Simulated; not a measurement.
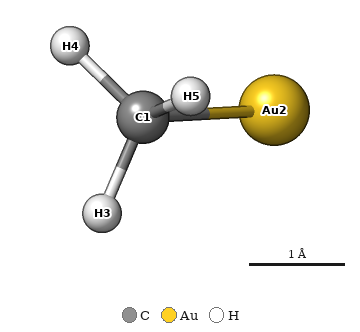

The starting structure (ball-and-stick view, seen at a tilt; atoms are numbered from 1 in the order of the input). Sticks mark near contacts. Bond lengths as drawn: Au–C 2.01 Å and C–H 1.10 Å.

## Molecular dynamics, with input and output: CH$_{3}$Au (part 1 of 2)

The run: molecular dynamics of CH$_{3}$Au. Method and program: RKS PBE0-D4/def2-SVP.

It belongs to a series of runs on one base structure; here: dynamics from the start. Figures and captions count atoms from 1; the log counts them from 0 in places.

Input file
```yaml
crystal:
  periodic: [false, false, false]
  atoms:
    - { symbol: C, position_ang: [-0.173383, 0.029415, -0.07183] }
    - { symbol: Au, position_ang: [1.679826, -0.417054, 0.570718] }
    - { symbol: H, position_ang: [-0.891888, -0.410174, 0.634091] }
    - { symbol: H, position_ang: [-0.296361, -0.399895, -1.076031] }
    - { symbol: H, position_ang: [-0.268294, 1.124008, -0.098349] }
basis:
  gaussian: { orbitals: def2-SVP }
hamiltonian:
  xc: pbe0
  dispersion: d4
md:
  timestep: 0.25
  n_steps: 150
  ensemble: nve
  temperature: 300.0
  initial_velocities: maxwell_boltzmann
  seed: 206500
scf:
  lower_state_search: "off"
```

Machine: 1 thread of Arm Neoverse V1, 24 GiB of memory available, shared host.

Launched with:
```bash
dft run input.yaml --threads 1 --pin off --max-ram 2048MiB --backend cpu --events-out ev --progress --plain --runs-dir out
```

The program's output
```
Engine: dft, aarch64-unknown-linux-gnu
Functional definition: PBE0
  parameter a = 0.25
  parameter kappa = 0.804
  parameter beta = 0.06672455060314922
  exchange = (1 - a)*pbe_x(kappa = kappa, mu = beta*pi^2/3) + a*exact_x
  correlation = pbe_c(beta = beta)
these checks for a lower state are left out or cut short: stability, starts, cluster_reference, orbital_swaps, neighbouring_geometries, increment
697 factors; integrals over basis functions are off by at most 4.0e-4 eV
mean field evaluation 1: about -4772.3999 eV, gradient 4.3e1 eV
mean field evaluation 2: about -4764.2511 eV, gradient 7.2e1 eV
mean field evaluation 4: about -4776.7414 eV, gradient 2.7e0 eV
mean field evaluation 8: about -4776.7561 eV, gradient 3.0e-2 eV
mean field -4776.75607808 eV, -175.5425480680 hartree, gradient 6.1e-6 eV, S^2 0.000000; 0 other end points of the search recorded, 0 dependent functions left out
the calculation of the forces begins
reference -4776.75610464 eV, -175.5425490438 hartree; 14, 14 occupied and 47, 47 virtual orbitals, 697 factors
md step     0: t =     0.00 fs  T =   300.0 K  F+E_penalty+E_count = -4776.81092068 eV  E_kin = 0.116334 eV  conserved = -4776.69458668 eV  (13 SCF iters)
these checks for a lower state are left out or cut short: stability, starts, cluster_reference, orbital_swaps, neighbouring_geometries, increment
697 factors; integrals over basis functions are off by at most 4.1e-4 eV
mean field evaluation 16: about -4776.7560 eV, gradient 3.5e-1 eV
mean field -4776.75453872 eV, -175.5424914976 hartree, gradient 1.9e-6 eV, S^2 0.000000; 0 other end points of the search recorded, 0 dependent functions left out
the calculation of the forces begins
reference -4776.75456527 eV, -175.5424924731 hartree; 14, 14 occupied and 47, 47 virtual orbitals, 697 factors
md step     1: t =     0.25 fs  T =   296.1 K  F+E_penalty+E_count = -4776.80938274 eV  E_kin = 0.114811 eV  conserved = -4776.69457192 eV  (15 SCF iters)
[... from here on the SCF iterations and repeated set-up lines of each step are left out, up to the last step ...]
md step     2: t =     0.50 fs  T =   284.8 K  F+E_penalty+E_count = -4776.80497791 eV  E_kin = 0.110434 eV  conserved = -4776.69454433 eV  (15 SCF iters)
md step     3: t =     0.75 fs  T =   267.2 K  F+E_penalty+E_count = -4776.79811766 eV  E_kin = 0.103611 eV  conserved = -4776.69450715 eV  (15 SCF iters)
md step     4: t =     1.00 fs  T =   244.7 K  F+E_penalty+E_count = -4776.78937053 eV  E_kin = 0.094907 eV  conserved = -4776.69446385 eV  (15 SCF iters)
md step     5: t =     1.25 fs  T =   219.2 K  F+E_penalty+E_count = -4776.77940669 eV  E_kin = 0.084989 eV  conserved = -4776.69441809 eV  (15 SCF iters)
md step     6: t =     1.50 fs  T =   192.3 K  F+E_penalty+E_count = -4776.76894150 eV  E_kin = 0.074568 eV  conserved = -4776.69437308 eV  (15 SCF iters)
md step     7: t =     1.75 fs  T =   165.9 K  F+E_penalty+E_count = -4776.75868306 eV  E_kin = 0.064351 eV  conserved = -4776.69433171 eV  (14 SCF iters)
md step     8: t =     2.00 fs  T =   141.8 K  F+E_penalty+E_count = -4776.74928554 eV  E_kin = 0.054989 eV  conserved = -4776.69429633 eV  (14 SCF iters)
md step     9: t =     2.25 fs  T =   121.3 K  F+E_penalty+E_count = -4776.74131041 eV  E_kin = 0.047042 eV  conserved = -4776.69426878 eV  (14 SCF iters)
md step    10: t =     2.50 fs  T =   105.6 K  F+E_penalty+E_count = -4776.73519623 eV  E_kin = 0.040946 eV  conserved = -4776.69425033 eV  (14 SCF iters)
md step    11: t =     2.75 fs  T =    95.4 K  F+E_penalty+E_count = -4776.73123738 eV  E_kin = 0.036996 eV  conserved = -4776.69424171 eV  (14 SCF iters)
md step    12: t =     3.00 fs  T =    91.1 K  F+E_penalty+E_count = -4776.72957161 eV  E_kin = 0.035328 eV  conserved = -4776.69424315 eV  (14 SCF iters)
md step    13: t =     3.25 fs  T =    92.6 K  F+E_penalty+E_count = -4776.73017614 eV  E_kin = 0.035922 eV  conserved = -4776.69425440 eV  (14 SCF iters)
md step    14: t =     3.50 fs  T =    99.5 K  F+E_penalty+E_count = -4776.73287173 eV  E_kin = 0.038597 eV  conserved = -4776.69427473 eV  (15 SCF iters)
md step    15: t =     3.75 fs  T =   111.0 K  F+E_penalty+E_count = -4776.73733454 eV  E_kin = 0.043032 eV  conserved = -4776.69430300 eV  (15 SCF iters)
md step    16: t =     4.00 fs  T =   125.8 K  F+E_penalty+E_count = -4776.74311509 eV  E_kin = 0.048777 eV  conserved = -4776.69433762 eV  (15 SCF iters)
md step    17: t =     4.25 fs  T =   142.6 K  F+E_penalty+E_count = -4776.74966445 eV  E_kin = 0.055288 eV  conserved = -4776.69437667 eV  (15 SCF iters)
md step    18: t =     4.50 fs  T =   159.8 K  F+E_penalty+E_count = -4776.75636672 eV  E_kin = 0.061949 eV  conserved = -4776.69441775 eV  (15 SCF iters)
md step    19: t =     4.75 fs  T =   175.7 K  F+E_penalty+E_count = -4776.76257819 eV  E_kin = 0.068120 eV  conserved = -4776.69445811 eV  (15 SCF iters)
md step    20: t =     5.00 fs  T =   188.7 K  F+E_penalty+E_count = -4776.76767189 eV  E_kin = 0.073177 eV  conserved = -4776.69449472 eV  (15 SCF iters)
md step    21: t =     5.25 fs  T =   197.4 K  F+E_penalty+E_count = -4776.77108640 eV  E_kin = 0.076562 eV  conserved = -4776.69452438 eV  (15 SCF iters)
md step    22: t =     5.50 fs  T =   200.7 K  F+E_penalty+E_count = -4776.77237656 eV  E_kin = 0.077833 eV  conserved = -4776.69454396 eV  (14 SCF iters)
md step    23: t =     5.75 fs  T =   197.8 K  F+E_penalty+E_count = -4776.77126242 eV  E_kin = 0.076712 eV  conserved = -4776.69455070 eV  (14 SCF iters)
md step    24: t =     6.00 fs  T =   188.6 K  F+E_penalty+E_count = -4776.76767148 eV  E_kin = 0.073129 eV  conserved = -4776.69454259 eV  (14 SCF iters)
md step    25: t =     6.25 fs  T =   173.4 K  F+E_penalty+E_count = -4776.76176806 eV  E_kin = 0.067249 eV  conserved = -4776.69451885 eV  (14 SCF iters)
md step    26: t =     6.50 fs  T =   153.4 K  F+E_penalty+E_count = -4776.75396297 eV  E_kin = 0.059483 eV  conserved = -4776.69448034 eV  (14 SCF iters)
md step    27: t =     6.75 fs  T =   130.1 K  F+E_penalty+E_count = -4776.74489761 eV  E_kin = 0.050468 eV  conserved = -4776.69442977 eV  (14 SCF iters)
md step    28: t =     7.00 fs  T =   105.8 K  F+E_penalty+E_count = -4776.73539852 eV  E_kin = 0.041027 eV  conserved = -4776.69437179 eV  (15 SCF iters)
md step    29: t =     7.25 fs  T =    82.8 K  F+E_penalty+E_count = -4776.72640273 eV  E_kin = 0.032090 eV  conserved = -4776.69431262 eV  (15 SCF iters)
md step    30: t =     7.50 fs  T =    63.4 K  F+E_penalty+E_count = -4776.71885932 eV  E_kin = 0.024600 eV  conserved = -4776.69425933 eV  (15 SCF iters)
md step    31: t =     7.75 fs  T =    50.0 K  F+E_penalty+E_count = -4776.71361841 eV  E_kin = 0.019400 eV  conserved = -4776.69421885 eV  (14 SCF iters)
md step    32: t =     8.00 fs  T =    44.2 K  F+E_penalty+E_count = -4776.71132320 eV  E_kin = 0.017126 eV  conserved = -4776.69419683 eV  (14 SCF iters)
md step    33: t =     8.25 fs  T =    46.7 K  F+E_penalty+E_count = -4776.71232257 eV  E_kin = 0.018126 eV  conserved = -4776.69419661 eV  (14 SCF iters)
md step    34: t =     8.50 fs  T =    57.8 K  F+E_penalty+E_count = -4776.71661971 eV  E_kin = 0.022401 eV  conserved = -4776.69421855 eV  (13 SCF iters)
md step    35: t =     8.75 fs  T =    76.3 K  F+E_penalty+E_count = -4776.72386655 eV  E_kin = 0.029607 eV  conserved = -4776.69425997 eV  (14 SCF iters)
md step    36: t =     9.00 fs  T =   100.8 K  F+E_penalty+E_count = -4776.73340545 eV  E_kin = 0.039090 eV  conserved = -4776.69431561 eV  (14 SCF iters)
md step    37: t =     9.25 fs  T =   128.9 K  F+E_penalty+E_count = -4776.74435102 eV  E_kin = 0.049972 eV  conserved = -4776.69437854 eV  (14 SCF iters)
md step    38: t =     9.50 fs  T =   158.0 K  F+E_penalty+E_count = -4776.75569781 eV  E_kin = 0.061256 eV  conserved = -4776.69444134 eV  (14 SCF iters)
md step    39: t =     9.75 fs  T =   185.5 K  F+E_penalty+E_count = -4776.76643653 eV  E_kin = 0.071939 eV  conserved = -4776.69449719 eV  (14 SCF iters)
md step    40: t =    10.00 fs  T =   209.2 K  F+E_penalty+E_count = -4776.77566152 eV  E_kin = 0.081121 eV  conserved = -4776.69454073 eV  (14 SCF iters)
md step    41: t =    10.25 fs  T =   227.2 K  F+E_penalty+E_count = -4776.78265616 eV  E_kin = 0.088088 eV  conserved = -4776.69456856 eV  (15 SCF iters)
md step    42: t =    10.50 fs  T =   238.2 K  F+E_penalty+E_count = -4776.78694824 eV  E_kin = 0.092369 eV  conserved = -4776.69457937 eV  (15 SCF iters)
md step    43: t =    10.75 fs  T =   241.8 K  F+E_penalty+E_count = -4776.78833304 eV  E_kin = 0.093759 eV  conserved = -4776.69457374 eV  (15 SCF iters)
md step    44: t =    11.00 fs  T =   238.1 K  F+E_penalty+E_count = -4776.78686673 eV  E_kin = 0.092313 eV  conserved = -4776.69455374 eV  (15 SCF iters)
md step    45: t =    11.25 fs  T =   227.7 K  F+E_penalty+E_count = -4776.78283576 eV  E_kin = 0.088313 eV  conserved = -4776.69452246 eV  (14 SCF iters)
md step    46: t =    11.50 fs  T =   212.0 K  F+E_penalty+E_count = -4776.77670967 eV  E_kin = 0.082226 eV  conserved = -4776.69448353 eV  (14 SCF iters)
md step    47: t =    11.75 fs  T =   192.5 K  F+E_penalty+E_count = -4776.76908472 eV  E_kin = 0.074644 eV  conserved = -4776.69444070 eV  (14 SCF iters)
md step    48: t =    12.00 fs  T =   170.8 K  F+E_penalty+E_count = -4776.76062500 eV  E_kin = 0.066228 eV  conserved = -4776.69439748 eV  (14 SCF iters)
md step    49: t =    12.25 fs  T =   148.7 K  F+E_penalty+E_count = -4776.75200635 eV  E_kin = 0.057649 eV  conserved = -4776.69435694 eV  (14 SCF iters)
md step    50: t =    12.50 fs  T =   127.8 K  F+E_penalty+E_count = -4776.74386691 eV  E_kin = 0.049545 eV  conserved = -4776.69432156 eV  (14 SCF iters)
md step    51: t =    12.75 fs  T =   109.5 K  F+E_penalty+E_count = -4776.73676645 eV  E_kin = 0.042473 eV  conserved = -4776.69429320 eV  (14 SCF iters)
md step    52: t =    13.00 fs  T =    95.1 K  F+E_penalty+E_count = -4776.73115581 eV  E_kin = 0.036883 eV  conserved = -4776.69427307 eV  (14 SCF iters)
md step    53: t =    13.25 fs  T =    85.3 K  F+E_penalty+E_count = -4776.72735619 eV  E_kin = 0.033094 eV  conserved = -4776.69426182 eV  (13 SCF iters)
md step    54: t =    13.50 fs  T =    80.7 K  F+E_penalty+E_count = -4776.72554769 eV  E_kin = 0.031288 eV  conserved = -4776.69425961 eV  (13 SCF iters)
md step    55: t =    13.75 fs  T =    81.2 K  F+E_penalty+E_count = -4776.72576620 eV  E_kin = 0.031500 eV  conserved = -4776.69426617 eV  (13 SCF iters)
md step    56: t =    14.00 fs  T =    86.7 K  F+E_penalty+E_count = -4776.72790717 eV  E_kin = 0.033626 eV  conserved = -4776.69428089 eV  (13 SCF iters)
md step    57: t =    14.25 fs  T =    96.5 K  F+E_penalty+E_count = -4776.73173533 eV  E_kin = 0.037432 eV  conserved = -4776.69430288 eV  (13 SCF iters)
md step    58: t =    14.50 fs  T =   109.8 K  F+E_penalty+E_count = -4776.73689965 eV  E_kin = 0.042569 eV  conserved = -4776.69433097 eV  (14 SCF iters)
md step    59: t =    14.75 fs  T =   125.3 K  F+E_penalty+E_count = -4776.74295290 eV  E_kin = 0.048589 eV  conserved = -4776.69436369 eV  (14 SCF iters)
md step    60: t =    15.00 fs  T =   141.8 K  F+E_penalty+E_count = -4776.74937593 eV  E_kin = 0.054977 eV  conserved = -4776.69439931 eV  (15 SCF iters)
md step    61: t =    15.25 fs  T =   157.7 K  F+E_penalty+E_count = -4776.75560681 eV  E_kin = 0.061171 eV  conserved = -4776.69443576 eV  (15 SCF iters)
md step    62: t =    15.50 fs  T =   171.8 K  F+E_penalty+E_count = -4776.76107478 eV  E_kin = 0.066604 eV  conserved = -4776.69447066 eV  (15 SCF iters)
md step    63: t =    15.75 fs  T =   182.4 K  F+E_penalty+E_count = -4776.76523901 eV  E_kin = 0.070738 eV  conserved = -4776.69450138 eV  (14 SCF iters)
md step    64: t =    16.00 fs  T =   188.5 K  F+E_penalty+E_count = -4776.76763102 eV  E_kin = 0.073106 eV  conserved = -4776.69452512 eV  (14 SCF iters)
md step    65: t =    16.25 fs  T =   189.2 K  F+E_penalty+E_count = -4776.76789878 eV  E_kin = 0.073360 eV  conserved = -4776.69453915 eV  (14 SCF iters)
md step    66: t =    16.50 fs  T =   183.9 K  F+E_penalty+E_count = -4776.76584912 eV  E_kin = 0.071308 eV  conserved = -4776.69454110 eV  (14 SCF iters)
md step    67: t =    16.75 fs  T =   172.7 K  F+E_penalty+E_count = -4776.76148351 eV  E_kin = 0.066954 eV  conserved = -4776.69452937 eV  (15 SCF iters)
md step    68: t =    17.00 fs  T =   156.1 K  F+E_penalty+E_count = -4776.75502136 eV  E_kin = 0.060518 eV  conserved = -4776.69450350 eV  (15 SCF iters)
md step    69: t =    17.25 fs  T =   135.2 K  F+E_penalty+E_count = -4776.74690451 eV  E_kin = 0.052440 eV  conserved = -4776.69446460 eV  (15 SCF iters)
md step    70: t =    17.50 fs  T =   111.8 K  F+E_penalty+E_count = -4776.73777739 eV  E_kin = 0.043362 eV  conserved = -4776.69441552 eV  (15 SCF iters)
md step    71: t =    17.75 fs  T =    87.9 K  F+E_penalty+E_count = -4776.72843991 eV  E_kin = 0.034079 eV  conserved = -4776.69436085 eV  (15 SCF iters)
md step    72: t =    18.00 fs  T =    65.7 K  F+E_penalty+E_count = -4776.71977394 eV  E_kin = 0.025467 eV  conserved = -4776.69430653 eV  (14 SCF iters)
md step    73: t =    18.25 fs  T =    47.4 K  F+E_penalty+E_count = -4776.71264959 eV  E_kin = 0.018390 eV  conserved = -4776.69425913 eV  (14 SCF iters)
md step    74: t =    18.50 fs  T =    35.1 K  F+E_penalty+E_count = -4776.70782244 eV  E_kin = 0.013598 eV  conserved = -4776.69422487 eV  (14 SCF iters)
md step    75: t =    18.75 fs  T =    30.0 K  F+E_penalty+E_count = -4776.70583674 eV  E_kin = 0.011628 eV  conserved = -4776.69420859 eV  (13 SCF iters)
md step    76: t =    19.00 fs  T =    32.8 K  F+E_penalty+E_count = -4776.70695082 eV  E_kin = 0.012738 eV  conserved = -4776.69421281 eV  (14 SCF iters)
md step    77: t =    19.25 fs  T =    43.5 K  F+E_penalty+E_count = -4776.71109824 eV  E_kin = 0.016861 eV  conserved = -4776.69423725 eV  (13 SCF iters)
md step    78: t =    19.50 fs  T =    60.9 K  F+E_penalty+E_count = -4776.71789251 eV  E_kin = 0.023614 eV  conserved = -4776.69427881 eV  (14 SCF iters)
md step    79: t =    19.75 fs  T =    83.4 K  F+E_penalty+E_count = -4776.72667539 eV  E_kin = 0.032343 eV  conserved = -4776.69433209 eV  (14 SCF iters)
md step    80: t =    20.00 fs  T =   108.9 K  F+E_penalty+E_count = -4776.73660044 eV  E_kin = 0.042210 eV  conserved = -4776.69439038 eV  (14 SCF iters)
md step    81: t =    20.25 fs  T =   134.8 K  F+E_penalty+E_count = -4776.74673796 eV  E_kin = 0.052291 eV  conserved = -4776.69444667 eV  (14 SCF iters)
md step    82: t =    20.50 fs  T =   159.1 K  F+E_penalty+E_count = -4776.75618429 eV  E_kin = 0.061690 eV  conserved = -4776.69449477 eV  (14 SCF iters)
md step    83: t =    20.75 fs  T =   179.6 K  F+E_penalty+E_count = -4776.76415946 eV  E_kin = 0.069629 eV  conserved = -4776.69453003 eV  (14 SCF iters)
md step    84: t =    21.00 fs  T =   194.8 K  F+E_penalty+E_count = -4776.77008118 eV  E_kin = 0.075531 eV  conserved = -4776.69454981 eV  (14 SCF iters)
md step    85: t =    21.25 fs  T =   203.9 K  F+E_penalty+E_count = -4776.77360811 eV  E_kin = 0.079055 eV  conserved = -4776.69455353 eV  (14 SCF iters)
md step    86: t =    21.50 fs  T =   206.6 K  F+E_penalty+E_count = -4776.77465119 eV  E_kin = 0.080109 eV  conserved = -4776.69454242 eV  (14 SCF iters)
md step    87: t =    21.75 fs  T =   203.3 K  F+E_penalty+E_count = -4776.77335660 eV  E_kin = 0.078838 eV  conserved = -4776.69451907 eV  (14 SCF iters)
md step    88: t =    22.00 fs  T =   194.9 K  F+E_penalty+E_count = -4776.77006653 eV  E_kin = 0.075580 eV  conserved = -4776.69448695 eV  (14 SCF iters)
md step    89: t =    22.25 fs  T =   182.6 K  F+E_penalty+E_count = -4776.76526625 eV  E_kin = 0.070816 eV  conserved = -4776.69444984 eV  (14 SCF iters)
md step    90: t =    22.50 fs  T =   167.9 K  F+E_penalty+E_count = -4776.75952519 eV  E_kin = 0.065114 eV  conserved = -4776.69441139 eV  (14 SCF iters)
md step    91: t =    22.75 fs  T =   152.3 K  F+E_penalty+E_count = -4776.75343946 eV  E_kin = 0.059065 eV  conserved = -4776.69437479 eV  (14 SCF iters)
md step    92: t =    23.00 fs  T =   137.3 K  F+E_penalty+E_count = -4776.74758099 eV  E_kin = 0.053238 eV  conserved = -4776.69434255 eV  (14 SCF iters)
md step    93: t =    23.25 fs  T =   124.1 K  F+E_penalty+E_count = -4776.74245669 eV  E_kin = 0.048140 eV  conserved = -4776.69431645 eV  (14 SCF iters)
md step    94: t =    23.50 fs  T =   113.9 K  F+E_penalty+E_count = -4776.73847917 eV  E_kin = 0.044182 eV  conserved = -4776.69429755 eV  (14 SCF iters)
md step    95: t =    23.75 fs  T =   107.4 K  F+E_penalty+E_count = -4776.73594863 eV  E_kin = 0.041662 eV  conserved = -4776.69428627 eV  (14 SCF iters)
md step    96: t =    24.00 fs  T =   105.1 K  F+E_penalty+E_count = -4776.73504468 eV  E_kin = 0.040762 eV  conserved = -4776.69428259 eV  (14 SCF iters)
md step    97: t =    24.25 fs  T =   107.1 K  F+E_penalty+E_count = -4776.73582594 eV  E_kin = 0.041540 eV  conserved = -4776.69428612 eV  (14 SCF iters)
md step    98: t =    24.50 fs  T =   113.3 K  F+E_penalty+E_count = -4776.73823535 eV  E_kin = 0.043939 eV  conserved = -4776.69429627 eV  (14 SCF iters)
md step    99: t =    24.75 fs  T =   123.3 K  F+E_penalty+E_count = -4776.74210941 eV  E_kin = 0.047797 eV  conserved = -4776.69431233 eV  (14 SCF iters)
md step   100: t =    25.00 fs  T =   136.3 K  F+E_penalty+E_count = -4776.74719000 eV  E_kin = 0.052857 eV  conserved = -4776.69433345 eV  (14 SCF iters)
md step   101: t =    25.25 fs  T =   151.6 K  F+E_penalty+E_count = -4776.75313857 eV  E_kin = 0.058780 eV  conserved = -4776.69435866 eV  (14 SCF iters)
md step   102: t =    25.50 fs  T =   168.0 K  F+E_penalty+E_count = -4776.75955253 eV  E_kin = 0.065166 eV  conserved = -4776.69438681 eV  (15 SCF iters)
md step   103: t =    25.75 fs  T =   184.6 K  F+E_penalty+E_count = -4776.76598476 eV  E_kin = 0.071568 eV  conserved = -4776.69441653 eV  (15 SCF iters)
md step   104: t =    26.00 fs  T =   199.9 K  F+E_penalty+E_count = -4776.77196690 eV  E_kin = 0.077521 eV  conserved = -4776.69444614 eV  (15 SCF iters)
md step   105: t =    26.25 fs  T =   212.9 K  F+E_penalty+E_count = -4776.77703700 eV  E_kin = 0.082563 eV  conserved = -4776.69447365 eV  (15 SCF iters)
md step   106: t =    26.50 fs  T =   222.5 K  F+E_penalty+E_count = -4776.78077164 eV  E_kin = 0.086275 eV  conserved = -4776.69449683 eV  (15 SCF iters)
md step   107: t =    26.75 fs  T =   227.7 K  F+E_penalty+E_count = -4776.78282144 eV  E_kin = 0.088308 eV  conserved = -4776.69451333 eV  (15 SCF iters)
md step   108: t =    27.00 fs  T =   228.0 K  F+E_penalty+E_count = -4776.78294772 eV  E_kin = 0.088427 eV  conserved = -4776.69452092 eV  (15 SCF iters)
md step   109: t =    27.25 fs  T =   223.2 K  F+E_penalty+E_count = -4776.78105671 eV  E_kin = 0.086539 eV  conserved = -4776.69451780 eV  (15 SCF iters)
md step   110: t =    27.50 fs  T =   213.3 K  F+E_penalty+E_count = -4776.77722630 eV  E_kin = 0.082723 eV  conserved = -4776.69450296 eV  (15 SCF iters)
md step   111: t =    27.75 fs  T =   199.2 K  F+E_penalty+E_count = -4776.77171974 eV  E_kin = 0.077243 eV  conserved = -4776.69447656 eV  (15 SCF iters)
md step   112: t =    28.00 fs  T =   181.9 K  F+E_penalty+E_count = -4776.76498074 eV  E_kin = 0.070541 eV  conserved = -4776.69444024 eV  (15 SCF iters)
md step   113: t =    28.25 fs  T =   163.0 K  F+E_penalty+E_count = -4776.75760602 eV  E_kin = 0.063209 eV  conserved = -4776.69439714 eV  (15 SCF iters)
```

Run time: the PBE0-D4/def2-SVP dynamics run behind this (5 atoms in its input) took 3.3 min of wall time on one thread of Arm Neoverse V1. The machine was shared with other jobs. The program was a development build.
